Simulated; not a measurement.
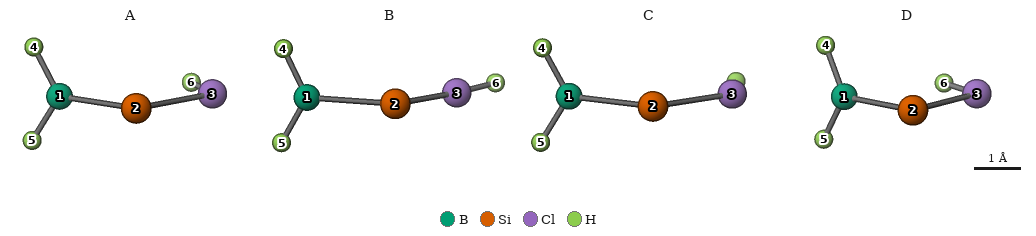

4 geometries from one relaxation of BSiH$_{3}$Cl (charge +1), in shuffled order. Style: ball-and-stick. Shown at a tilt.

These are results of RKS PBE-D4/def2-SVP, not measurements. (force threshold 0.03 eV/Å; at most 250 steps)

Q: Put them in the order of the run, from the start to the converged end.

A: B, C, A, D. They are steps 0, 3, 6, 13, at +191.8 kJ/mol, +31.6 kJ/mol, +6.67 kJ/mol relative to the last. The energy falls by 191.8 kJ/mol in 13 geometry steps. The largest force component goes from 4.6 to 0.012 eV/Å. H6 moves most after the best rigid fit: 1.52 Å. By element the largest moves are H 1.52 Å, Si 0.72 Å, B 0.44 Å, Cl 0.18 Å. Among the contacts that change: Si2–Cl3 1.966 → 2.424 Å, B1–H4 1.189 → 1.218 Å, B1–Si2 2.009 → 2.035 Å, Cl3–H6 1.330 → 1.323 Å. Bond angles that change, for instance: Si2–Cl3–H6 176.0° → 111.8°, B1–Si2–Cl3 118.1° → 83.0°, H4–B1–H5 124.1° → 119.2°.

A run of the calculation behind this (6 atoms in its input) took 38 s on 2 threads of AMD EPYC 7R43. The command was `dft run in.yaml --threads 2 --pin off --events-out ev --progress --plain --max-ram 4352MiB`. The host was shared, and the program was a development build.
